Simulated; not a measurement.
**C3H7Zn (charge +1): density, localisation and related maps**

Input file:

```
crystal:
  periodic: [false, false, false]
  atoms:
    - {symbol: C, position_ang: [0.950205, 1.445562, 2.301044]}
    - {symbol: C, position_ang: [0.871255, 0.871043, 1.064298]}
    - {symbol: C, position_ang: [-0.047155, -2.494877, 3.437067]}
    - {symbol: Zn, position_ang: [0.396624, -0.805424, 2.623540]}
    - {symbol: H, position_ang: [0.079081, 1.951666, 2.758029]}
    - {symbol: H, position_ang: [1.911392, 1.513842, 2.844444]}
    - {symbol: H, position_ang: [1.766072, 0.455372, 0.563899]}
    - {symbol: H, position_ang: [-0.066314, 0.893213, 0.477476]}
    - {symbol: H, position_ang: [0.764604, -2.780554, 4.133933]}
    - {symbol: H, position_ang: [-0.147478, -3.255014, 2.637630]}
    - {symbol: H, position_ang: [-1.004186, -2.388655, 3.983811]}
basis:
  gaussian: {orbitals: def2-TZVPD}
total_charge: 1
hamiltonian: {xc: {name: PBE0}}
output: {forces: true, orbitals: {seedname: orbitals}}
```

Command:

```sh
dft run input.yaml --threads 2 --pin off --max-ram 4350MiB --events-out events.jsonl --progress --plain --runs-dir runs
```

Geometry: PBE-D3(BJ)/def2-SVP.

The calculation used isolated molecule in a Gaussian basis; Kohn-Sham density functional theory, functional PBE0.

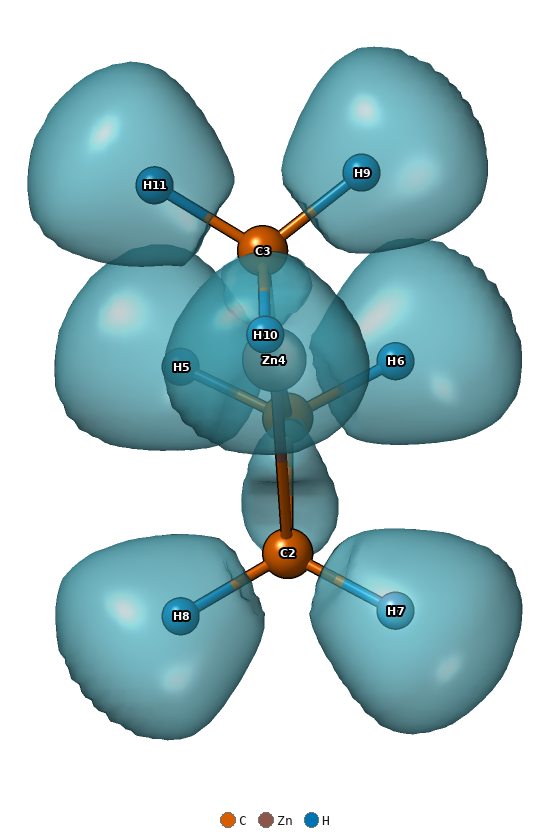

Figure 1. Isosurface of the ELF at 0.8 (cyan), seen at an oblique angle. Only the valence region is drawn (cores and ρ < 0.01 e/Å³ removed).

What do the ELF domains correspond to?

At this value the surface marks out one region between bonded C–C atoms (shared pairs), seven regions around hydrogen nuclei and one lobe of the valence shell of C pointing towards Zn (polar bonds). Profiles from the grid: C–C (1.37 Å): the ELF peaks at about 0.95 between the atoms: a covalent bond. C–Zn (1.93 Å): the ELF peaks at about 0.85 in the valence shell of C, 0.7 Å from its nucleus, and is about 0.40 at the midpoint.

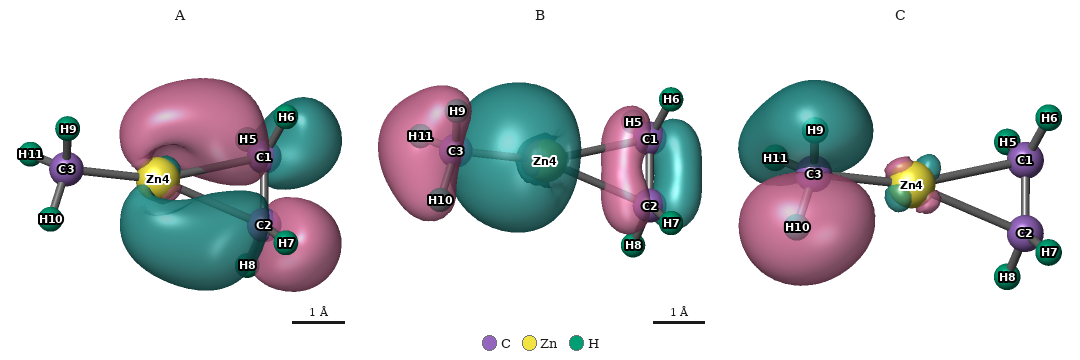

Figure 2. Three frontier orbitals at ±0.1 Å⁻³ᐟ² (teal and pink are the two phases), in no order.

Which picture is the HOMO−1, the HOMO and the LUMO?

C is the HOMO−1 (−15.31 eV). It lies mainly on C3 (about 50 %), H10 (about 25 %), H9 (about 10 %), H11 (about 10 %) and Zn4 (about 5 %). B is the HOMO (−12.95 eV). Its weight (Hirshfeld) is mainly on C3 (about 40 %) and Zn4 (about 30 %). A is the LUMO (−7.42 eV). It lies mainly on C1 (about 30 %), C2 (about 30 %) and Zn4 (about 25 %).

What is the HOMO–LUMO gap?

5.53 eV between the orbital energies.

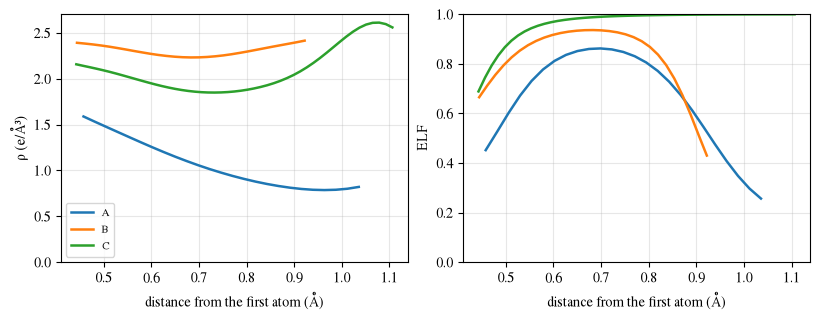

Figure 3. Total electron density and electron localisation function along straight lines between neighbouring atoms. The curves leave out the atomic cores.

Which curve belongs to which contact (C–C, C–H and C–Zn)? The first atom named is at distance zero.

Curve A: C–Zn (1.93 Å): ρ is about 0.79 e/Å³ halfway; the ELF peaks at about 0.85 in the valence shell of C, 0.7 Å from its nucleus, and is about 0.40 at the midpoint. Curve B: C–C (1.37 Å): ρ at the midpoint is about 2.2 e/Å³; the ELF peaks at about 0.95 between the atoms; a covalent bond. Curve C: C–H (1.11 Å): ρ at the midpoint is about 2 e/Å³; the ELF climbs to about 1 towards the hydrogen, as it does in any bond to H; an ordinary covalent bond to hydrogen.

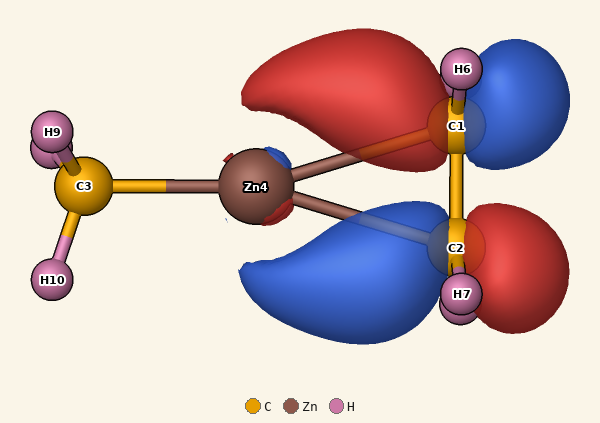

Figure 4. The LUMO at ±0.15 Å⁻³ᐟ² (blue and red are the two phases), seen across its widest extent.

Describe this orbital and give its energy.

Its weight (Hirshfeld) is mainly on C1 (about 30 %), C2 (about 30 %) and Zn4 (about 25 %). Its energy is −7.42 eV.

Run time: the run behind this (11 atoms in its input) needed 7.5 s on 2 threads of Intel Xeon at 2.7 GHz. The host was shared, so the time is rough. The program was a development build.
